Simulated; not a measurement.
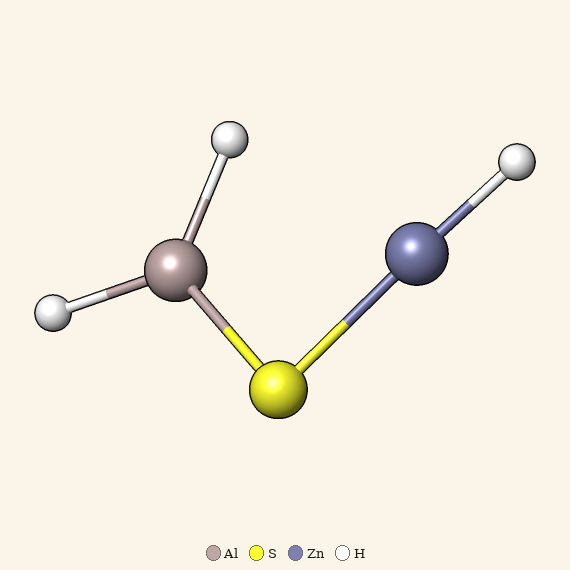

Computed geometry: PBE0-D4/def2-TZVP optimisation. No frequency run is at hand to confirm it as a minimum.

Give the formula.

AlH₃SZn, 6 atoms: 1 aluminium, 3 hydrogen, 1 sulfur and 1 zinc.

Count the bonded pairs by element.

2 Al–H, 1 Al–S, 1 Zn–H, 1 S–Zn. Sticks follow a distance rule.

Which point group does it belong to?

Cs.

How many sets of symmetry-equivalent atoms are there?

6: 1 Al, 1 S, 1 Zn, 1 H, 1 H, 1 H.

The parts below concern this one geometry. Atoms keep their numbers from picture to picture.

**Shape**

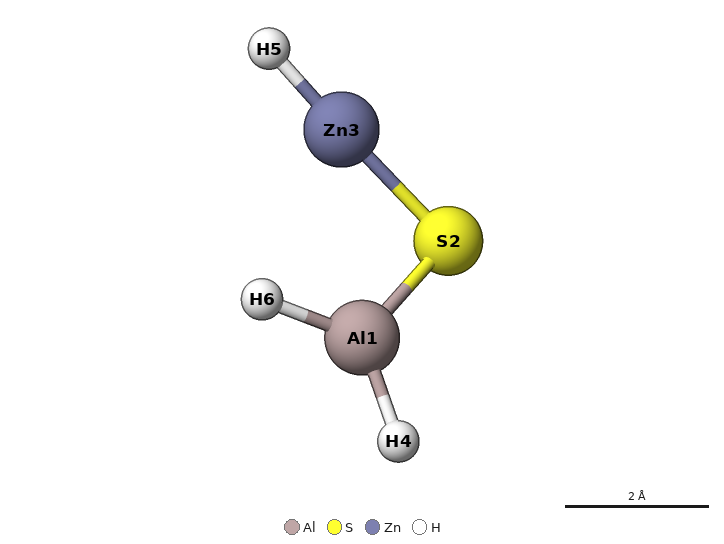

Atoms carry their numbers in the input. No frequency run is at hand to confirm it as a minimum.

What is the geometry at S2?

S2 has 2 neighbours (Al1 at 2.17, Zn3 at 2.18 Å); the arrangement is bent.

How are the neighbours of atom 1 arranged?

Al1 has 3 neighbours (S2 at 2.17, H4 at 1.58, H6 at 1.59 Å); the arrangement is trigonal planar.

Describe the coordination of atom 3.

Zn3 has 2 neighbours (S2 at 2.18, H5 at 1.53 Å); the arrangement is linear.

**Dipole moment**

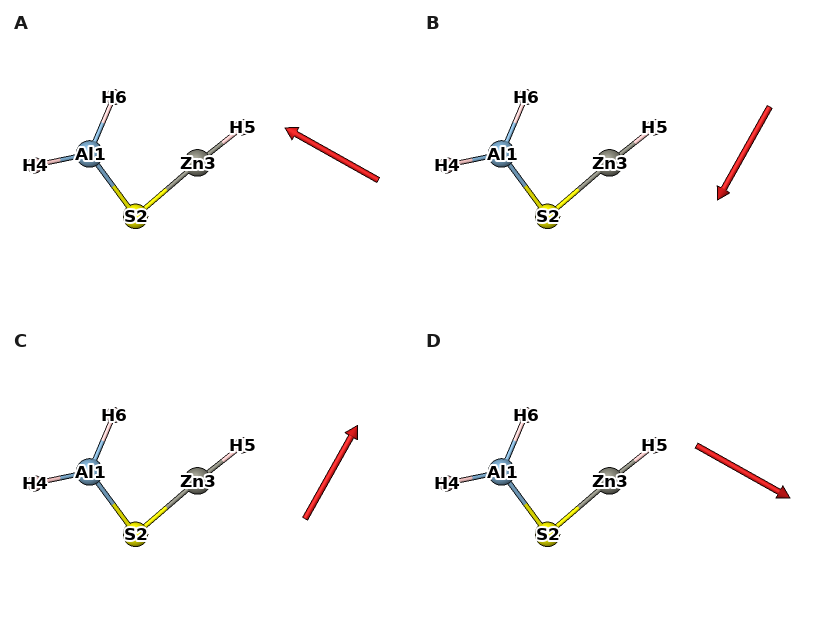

The same molecule four times, each with an arrow. No frequency run is at hand to confirm it as a minimum. Level of theory: RKS PBE0-D4/def2-TZVP.

Which arrow points along the dipole moment, from the negative to the positive end?

C. The dipole moment is 0.78 D; it points from the side of H4 to the side of H5 (the outermost atoms at the two ends).

**Charges**

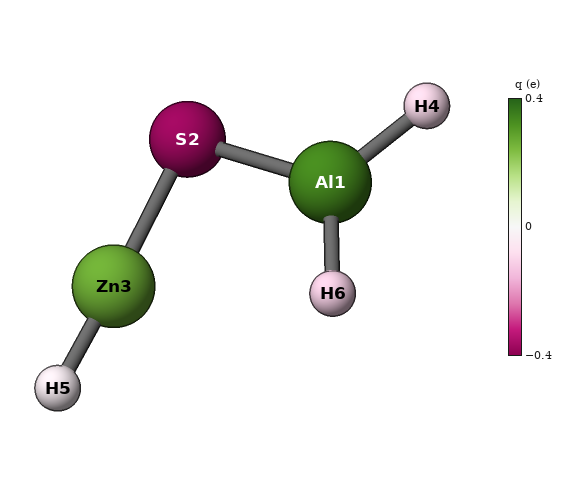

Atoms are coloured by their Mulliken charges. No frequency run is at hand to confirm it as a minimum. Level of theory: RKS PBE0-D4/def2-TZVP.

List the Mulliken charges.

| atom | value (e) |
| --- | --- |
| Al1 | 0.33 |
| S2 | −0.37 |
| Zn3 | 0.26 |
| H4 | −0.08 |
| H5 | −0.03 |
| H6 | −0.10 |

**Electronic properties**

No frequency run is at hand to confirm it as a minimum. Method: RKS PBE0-D4/def2-TZVPP.

Computed properties:

- HOMO energy (Kohn–Sham orbital): −7.78 eV
- LUMO energy (Kohn–Sham orbital): −1.41 eV
- HOMO–LUMO gap: 6.37 eV

Mulliken values depend strongly on the basis set and can even reverse the polarity of a bond.

Wall-clock times with 6 atoms in the input: PBE0-D4/def2-TZVPP, 4.6 s; PBE0-D4/def2-TZVP, 31 s. They ran on 2 threads of Arm Neoverse V1. Launch command: `dft run in.yaml --threads 2 --pin off --events-out ev --progress --plain --max-ram 4352MiB`. The times give a sense of scale, and aren't a controlled comparison. The hosts were shared with other jobs. The program was a development build.
